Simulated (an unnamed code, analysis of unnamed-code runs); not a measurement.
# Preparing Li2O (Fm-3m) as a host crystal, part 2 of 2

Aim: the runs on the perfect crystal Li2O (Fm-3m) that a defect calculation needs first.

unnamed code; plane-wave PAW DFT, LDA; single point of the host's primitive cell on a dense mesh (the session's first sound run).

So far: The structure; Primitive cell on a dense mesh; Self-consistent run; Defect free supercell relaxed from its symmetric sites.

**5. Defect free supercell relaxed from displaced atoms**

This step: plane-wave PAW DFT, LDA; relaxation of the defect-free supercell from random displacements, a test of the host's stability (unnamed code).

The input, pristine.rattled/input.yaml:

```yaml
crystal:
  lattice:
    - [8.9878157545, 0.0, 0.0]
    - [0.0, 8.9878157545, 0.0]
    - [0.0, 0.0, 8.9878157545]
  atoms:
    - { symbol: Li, position: [0.125, 0.125, 0.375] }
    - { symbol: Li, position: [0.125, 0.375, 0.125] }
    - { symbol: Li, position: [0.375, 0.125, 0.125] }
    - { symbol: Li, position: [0.375, 0.375, 0.375] }
    - { symbol: Li, position: [0.125, 0.125, 0.125] }
    - { symbol: Li, position: [0.125, 0.375, 0.375] }
    - { symbol: Li, position: [0.375, 0.125, 0.375] }
    - { symbol: Li, position: [0.375, 0.375, 0.125] }
    - { symbol: O, position: [0.0, 0.0, 0.0] }
    - { symbol: O, position: [0.0, 0.25, 0.25] }
    - { symbol: O, position: [0.25, 0.0, 0.25] }
    - { symbol: O, position: [0.25, 0.25, 0.0] }
    - { symbol: Li, position: [0.125, 0.125, 0.875] }
    - { symbol: Li, position: [0.125, 0.375, 0.625] }
    - { symbol: Li, position: [0.375, 0.125, 0.625] }
    - { symbol: Li, position: [0.375, 0.375, 0.875] }
    - { symbol: Li, position: [0.125, 0.125, 0.625] }
    - { symbol: Li, position: [0.125, 0.375, 0.875] }
    - { symbol: Li, position: [0.375, 0.125, 0.875] }
    - { symbol: Li, position: [0.375, 0.375, 0.625] }
    - { symbol: O, position: [0.0, 0.0, 0.5] }
    - { symbol: O, position: [0.0, 0.25, 0.75] }
    - { symbol: O, position: [0.25, 0.0, 0.75] }
    - { symbol: O, position: [0.25, 0.25, 0.5] }
    - { symbol: Li, position: [0.125, 0.625, 0.375] }
    - { symbol: Li, position: [0.125, 0.875, 0.125] }
    - { symbol: Li, position: [0.375, 0.625, 0.125] }
    - { symbol: Li, position: [0.375, 0.875, 0.375] }
    - { symbol: Li, position: [0.125, 0.625, 0.125] }
    - { symbol: Li, position: [0.125, 0.875, 0.375] }
[... 60 atom lines left out ...]
    - { symbol: Li, position: [0.875, 0.625, 0.875] }
    - { symbol: Li, position: [0.875, 0.875, 0.625] }
    - { symbol: O, position: [0.5, 0.5, 0.5] }
    - { symbol: O, position: [0.5, 0.75, 0.75] }
    - { symbol: O, position: [0.75, 0.5, 0.75] }
    - { symbol: O, position: [0.75, 0.75, 0.5] }
basis:
  ecutwfc: 420
  xc_grid: 2
hamiltonian:
  xc: lda
kpoints:
  mp_grid: { grid: [1, 1, 1] }
scf:
  occupations: { method: fermi_dirac, width: 0.01 }
  max_iter: 80
output:
  forces: true
relax:
  f_tol: 0.01
  max_steps: 120
  random_displacement: { amplitude: 0.08, seed: 57 }
checkpoint:
  write: "../pristine.rattled.run"
  compress: false
  write_wavefunctions: false
  write_every: 100000
```

Launch:

```
$ dft run input.yaml --threads 4 --pin off --max-ram 7536MiB --backend cpu --events-out ev --progress --plain --runs-dir out
```

Numbers of over 12 decimals in the logs are rounded to 6 here.

Log:

```text
[...]
Crystal: 96 atoms, lattice volume = 726.043 Å³
Basis set: ecut = 420 eV, 14147 PW (Γ), exchange–correlation on 128×128×128 points (8 copies of the dense FFT grid, shifted against one another)
Bands: 288, of which v1, the nominal top of the filled ones, is band 192 counted from 1 (191 counted from 0)
Symmetry: 1 space group operations
k-points: 1
[...]
SCF iter   1: F=—  HF=-30779.559882 eV  |F-HF|=—  |Δ(HF+E_count)|=         —  Δρ=1.65e-2  dr2=1.68e0  ethr=1.77e-3  ⟨swp⟩=6.0  Hψ=1218  notcnv=0  defer=45
[...]
SCF iter   6: F=-30778.797967 eV  HF=-30778.797969 eV  |F-HF|=1.40e-6  |Δ(HF+E_count)|=   1.46e-6  Δρ=1.49e-5  dr2=1.62e-6  ethr=6.51e-10  ⟨swp⟩=4.0  Hψ=695  notcnv=0
SCF 1 converged in 6 iterations: F = -30778.797967 eV  dr2 = 1.62e-6
[...]
relax step   1: F+E_penalty+E_count = -30778.79796725 eV  Δ(F+E_penalty+E_count) = +0.000e0 eV  max|allowed force component| = 1.124e0 eV/Å  Δτ_max = 0.0000 Å  (6 SCF iters, dr2 threshold 2.50e-6 eV, accepted)
[... the SCF cycles and remarks between the steps are left out from here to the last step ...]
relax step   2: F+E_penalty+E_count = -30780.19237501 eV  Δ(F+E_penalty+E_count) = -1.394e0 eV  max|allowed force component| = 7.835e-1 eV/Å  Δτ_max = 0.0526 Å  (6 SCF iters, dr2 threshold 7.90e-5 eV, accepted)
relax step   3: F+E_penalty+E_count = -30781.20214867 eV  Δ(F+E_penalty+E_count) = -1.010e0 eV  max|allowed force component| = 1.551e-2 eV/Å  Δτ_max = 0.0775 Å  (6 SCF iters, dr2 threshold 3.84e-5 eV, accepted)
relax step   4: F+E_penalty+E_count = -30781.20214901 eV  Δ(F+E_penalty+E_count) = -3.374e-7 eV  max|allowed force component| = 1.551e-2 eV/Å  Δτ_max = 0.0000 Å  (7 SCF iters, accepted)
SCF iter   1: F=—  HF=-30781.202518 eV  |F-HF|=—  |Δ(HF+E_count)|=         —  Δρ=4.57e-4  dr2=6.66e-4  ethr=6.60e-6  ⟨swp⟩=2.0  Hψ=453  notcnv=0  defer=92
[...]
SCF iter   6: F=-30781.203560 eV  HF=-30781.203560 eV  |F-HF|=2.95e-10  |Δ(HF+E_count)|=   1.12e-9  Δρ=1.92e-7  dr2=5.02e-10  ethr=1.78e-12  ⟨swp⟩=1.0  Hψ=613  notcnv=0
SCF 5 converged in 6 iterations: F = -30781.203560 eV  dr2 = 5.02e-10
relax step   5: F+E_penalty+E_count = -30781.20355974 eV  Δ(F+E_penalty+E_count) = -1.411e-3 eV  max|allowed force component| = 6.888e-4 eV/Å  Δτ_max = 0.0082 Å  (6 SCF iters, accepted)
SCF converged after 6 iterations
Free energy (F): -30781.203560 eV
[...]
Internal energy: -30781.203560 eV  (E = F + TS)
E sigma→0 (E₀):  -30781.203560 eV
Fermi energy:    5.628486 eV
[...]
--- Forces (eV/Å), atoms counted from 1 ---
  atom   1  Li    -0.00011726     0.00018924    -0.00027375
  atom   2  Li    -0.00003243    -0.00036189    -0.00051886
  atom   3  Li     0.00025885     0.00044686    -0.00067988
  atom   4  Li    -0.00029722    -0.00022591     0.00005829
  atom   5  Li     0.00013321    -0.00029011    -0.00022325
  atom   6  Li    -0.00013488     0.00027765    -0.00017615
  atom   7  Li     0.00006129    -0.00004087    -0.00050180
  atom   8  Li    -0.00014480     0.00052220     0.00021898
  atom   9  O      0.00001217    -0.00005626    -0.00001482
  atom  10  O     -0.00001441    -0.00005243    -0.00005071
  atom  11  O     -0.00007647    -0.00007448    -0.00002649
  atom  12  O      0.00009373     0.00001499     0.00000683
  atom  13  Li     0.00007196    -0.00053283    -0.00042314
  atom  14  Li     0.00011424     0.00000562    -0.00023927
  atom  15  Li    -0.00003790     0.00014788    -0.00047097
  atom  16  Li     0.00001208    -0.00046989     0.00024855
  atom  17  Li     0.00005832    -0.00005626    -0.00039679
  atom  18  Li    -0.00012459    -0.00055380    -0.00034831
  atom  19  Li     0.00026373    -0.00049133    -0.00061032
  atom  20  Li     0.00011713     0.00015782     0.00026206
  atom  21  O     -0.00009230     0.00002842     0.00002929
  atom  22  O      0.00015970    -0.00015130    -0.00006903
  atom  23  O      0.00001619    -0.00009196    -0.00005416
  atom  24  O      0.00004551    -0.00001715    -0.00019748
  atom  25  Li     0.00051983     0.00016265     0.00012399
  atom  26  Li    -0.00004678    -0.00013786     0.00002289
  atom  27  Li    -0.00011183     0.00025063     0.00042379
  atom  28  Li    -0.00045119     0.00009237     0.00001092
  atom  29  Li    -0.00025443    -0.00020762     0.00023404
  atom  30  Li    -0.00013675     0.00012450    -0.00004186
  atom  31  Li     0.00061716    -0.00001861     0.00038177
  atom  32  Li    -0.00006359     0.00003361    -0.00006991
  atom  33  O      0.00014201    -0.00014084     0.00007419
  atom  34  O      0.00005839    -0.00006831     0.00000785
  atom  35  O      0.00019373     0.00013504     0.00021358
  atom  36  O      0.00003554     0.00002384     0.00009573
  atom  37  Li     0.00022866    -0.00062981     0.00000432
  atom  38  Li     0.00010803    -0.00007386     0.00010850
  atom  39  Li    -0.00030742     0.00005812     0.00027127
  atom  40  Li    -0.00061142    -0.00034414    -0.00015532
[...]
atom  85  Li     0.00008243     0.00045153     0.00022170
  atom  86  Li     0.00014242     0.00015406     0.00012830
  atom  87  Li    -0.00044667     0.00026778     0.00000454
  atom  88  Li    -0.00059088    -0.00004466     0.00009351
  atom  89  Li    -0.00033069     0.00013559     0.00007991
  atom  90  Li    -0.00048032     0.00034803     0.00002168
  atom  91  Li     0.00034701     0.00003495    -0.00024045
  atom  92  Li     0.00007606     0.00025371    -0.00001416
  atom  93  O      0.00013880     0.00001603     0.00019056
  atom  94  O     -0.00007139     0.00003858     0.00011022
  atom  95  O      0.00009880    -0.00003169     0.00004001
  atom  96  O      0.00004131     0.00006685     0.00007889
  max |Σ_I F_I| component: 2.60e-6 eV/Å
--- Relaxed structure (5 steps of the walk, 5 accepted, 0 SCFs on fresh bases) ---
  F+E_penalty+E_count = -30781.20355974 eV   max|allowed force component| = 6.888e-4 eV/Å
  atoms:
    - { symbol: Li, position: [0.124695, 0.124907, 0.375634] }
    - { symbol: Li, position: [0.124688, 0.374941, 0.125635] }
    - { symbol: Li, position: [0.374684, 0.124898, 0.125651] }
    - { symbol: Li, position: [0.374701, 0.374921, 0.375603] }
    - { symbol: Li, position: [0.124686, 0.124940, 0.125633] }
    - { symbol: Li, position: [0.124699, 0.374905, 0.375630] }
    - { symbol: Li, position: [0.374691, 0.124918, 0.375649] }
    - { symbol: Li, position: [0.374692, 0.374896, 0.125601] }
    - { symbol: O, position: [-0.000303, -6.691294610921227e-5, 0.000615] }
    - { symbol: O, position: [-0.000309, 0.249923, 0.250619] }
    - { symbol: O, position: [0.249696, -8.094333057157338e-5, 0.250624] }
    - { symbol: O, position: [0.249688, 0.249931, 0.000625] }
    - { symbol: Li, position: [0.124684, 0.124955, 0.875637] }
    - { symbol: Li, position: [0.124680, 0.374923, 0.625631] }
    - { symbol: Li, position: [0.374694, 0.124911, 0.625647] }
    - { symbol: Li, position: [0.374692, 0.374944, 0.875599] }
    - { symbol: Li, position: [0.124691, 0.124925, 0.625637] }
    - { symbol: Li, position: [0.124696, 0.374956, 0.875633] }
    - { symbol: Li, position: [0.374681, 0.124944, 0.875651] }
    - { symbol: Li, position: [0.374680, 0.374910, 0.625600] }
    - { symbol: O, position: [-0.000304, -8.507195446896633e-5, 0.500615] }
    - { symbol: O, position: [-0.000313, 0.249925, 0.750620] }
    - { symbol: O, position: [0.249697, -6.933541956211797e-5, 0.750624] }
    - { symbol: O, position: [0.249690, 0.249916, 0.500627] }
    - { symbol: Li, position: [0.124657, 0.624907, 0.375601] }
    - { symbol: Li, position: [0.124696, 0.874936, 0.125610] }
    - { symbol: Li, position: [0.374701, 0.624901, 0.125584] }
    - { symbol: Li, position: [0.374712, 0.874914, 0.375614] }
    - { symbol: Li, position: [0.124704, 0.624938, 0.125598] }
    - { symbol: Li, position: [0.124706, 0.874909, 0.375611] }
    - { symbol: Li, position: [0.374654, 0.624917, 0.375585] }
    - { symbol: Li, position: [0.374695, 0.874906, 0.125616] }
    - { symbol: O, position: [-0.000311, 0.499934, 0.000610] }
    - { symbol: O, position: [-0.000309, 0.749924, 0.250608] }
    - { symbol: O, position: [0.249685, 0.499915, 0.250604] }
    - { symbol: O, position: [0.249699, 0.749931, 0.000604] }
    - { symbol: Li, position: [0.124681, 0.624958, 0.875603] }
    - { symbol: Li, position: [0.124687, 0.874924, 0.625607] }
    - { symbol: Li, position: [0.374713, 0.624913, 0.625587] }
    - { symbol: Li, position: [0.374729, 0.874940, 0.875617] }
    - { symbol: Li, position: [0.124714, 0.624923, 0.625602] }
    - { symbol: Li, position: [0.124728, 0.874957, 0.875605] }
    - { symbol: Li, position: [0.374685, 0.624941, 0.875587] }
    - { symbol: Li, position: [0.374685, 0.874915, 0.625617] }
    - { symbol: O, position: [-0.000313, 0.499913, 0.500612] }
    - { symbol: O, position: [-0.000300, 0.749925, 0.750607] }
    - { symbol: O, position: [0.249693, 0.499931, 0.750608] }
    - { symbol: O, position: [0.249690, 0.749914, 0.500604] }
    - { symbol: Li, position: [0.624690, 0.124902, 0.375615] }
    - { symbol: Li, position: [0.624689, 0.374922, 0.125608] }
    - { symbol: Li, position: [0.874685, 0.124928, 0.125613] }
    - { symbol: Li, position: [0.874698, 0.374921, 0.375603] }
    - { symbol: Li, position: [0.624685, 0.124919, 0.125613] }
    - { symbol: Li, position: [0.624702, 0.374900, 0.375604] }
    - { symbol: Li, position: [0.874694, 0.124921, 0.375611] }
    - { symbol: Li, position: [0.874688, 0.374927, 0.125595] }
    - { symbol: O, position: [0.499696, -8.771874623294112e-5, 0.000619] }
    - { symbol: O, position: [0.499691, 0.249910, 0.250617] }
    - { symbol: O, position: [0.749695, -8.292561912484286e-5, 0.250609] }
    - { symbol: O, position: [0.749688, 0.249915, 0.000609] }
[...]
- { symbol: O, position: [0.499694, -9.099862266632707e-5, 0.500619] }
    - { symbol: O, position: [0.499689, 0.249912, 0.750617] }
    - { symbol: O, position: [0.749696, -9.479396323821216e-5, 0.750609] }
    - { symbol: O, position: [0.749690, 0.249908, 0.500610] }
[...]
- { symbol: Li, position: [0.624701, 0.624920, 0.125597] }
    - { symbol: Li, position: [0.624711, 0.874903, 0.375603] }
    - { symbol: Li, position: [0.874657, 0.624921, 0.375616] }
    - { symbol: Li, position: [0.874698, 0.874932, 0.125603] }
    - { symbol: O, position: [0.499692, 0.499914, 0.000601] }
    - { symbol: O, position: [0.499689, 0.749911, 0.250602] }
    - { symbol: O, position: [0.749686, 0.499917, 0.250606] }
    - { symbol: O, position: [0.749699, 0.749917, 0.000606] }
    - { symbol: Li, position: [0.624685, 0.624889, 0.875595] }
    - { symbol: Li, position: [0.624686, 0.874904, 0.625603] }
    - { symbol: Li, position: [0.874715, 0.624899, 0.625614] }
    - { symbol: Li, position: [0.874728, 0.874922, 0.875606] }
    - { symbol: Li, position: [0.624713, 0.624905, 0.625597] }
    - { symbol: Li, position: [0.624725, 0.874891, 0.875605] }
    - { symbol: Li, position: [0.874679, 0.624921, 0.875617] }
    - { symbol: Li, position: [0.874687, 0.874899, 0.625607] }
    - { symbol: O, position: [0.499686, 0.499909, 0.500599] }
    - { symbol: O, position: [0.499701, 0.749913, 0.750601] }
    - { symbol: O, position: [0.749690, 0.499908, 0.750604] }
    - { symbol: O, position: [0.749692, 0.749908, 0.500604] }
```

Wall time 13 s (4 threads of AMD EPYC 9B14 (Zen 4), shared host); peak memory 0.95 GiB.

Relaxation path:

```csv
step,energy less that of the first step (eV),largest force component (eV/Å)
1,0.0000,1.1242
2,-1.3944,0.7835
3,-2.4042,0.0155
4,-2.4042,0.0155
5,-2.4056,0.0007
```

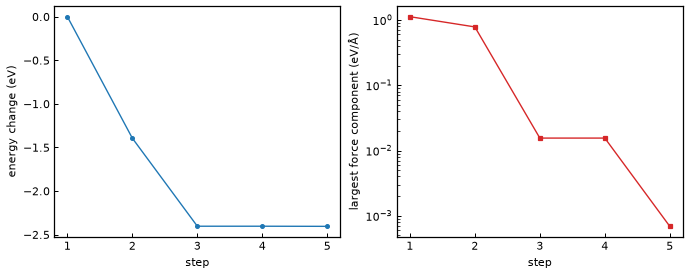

Energy and largest force along the relaxation.

The relaxation ends 25 meV an atom lower than the displaced start, with a largest force component of 6.9e-4 eV/Å.

**6. What came out**

* supercell relaxed in its symmetry less the displaced and relaxed one: 0.000 eV
* energy an atom at the zone centre alone less that on the dense mesh: 0.003 eV

**Reading.** Step 5: The energy fell by 2.406 eV from the randomly displaced start; the atoms end within 0.005 Å of the sites as typed, once the mean shift is taken out. The displaced cell ends within 0.01 eV of the symmetric one relaxed in its symmetry, so no lower structure shows in this supercell. All at zero temperature.

[Logs are printed without paths, hosts, clocks, repeated set-up lines and the standing remarks that a program may print on its own settings, such as how far it seeks lower states.]

[Hosts, paths, dates, database ids (printed as entryN), source tags and the programs' standing remarks are cut or masked in the printed files.]

[Runs of the host that timed out are not shown.]

[For some hosts the program warned that the k-mesh of the response run may be too coarse for force constants and the static dielectric constant; such warnings are not always shown.]
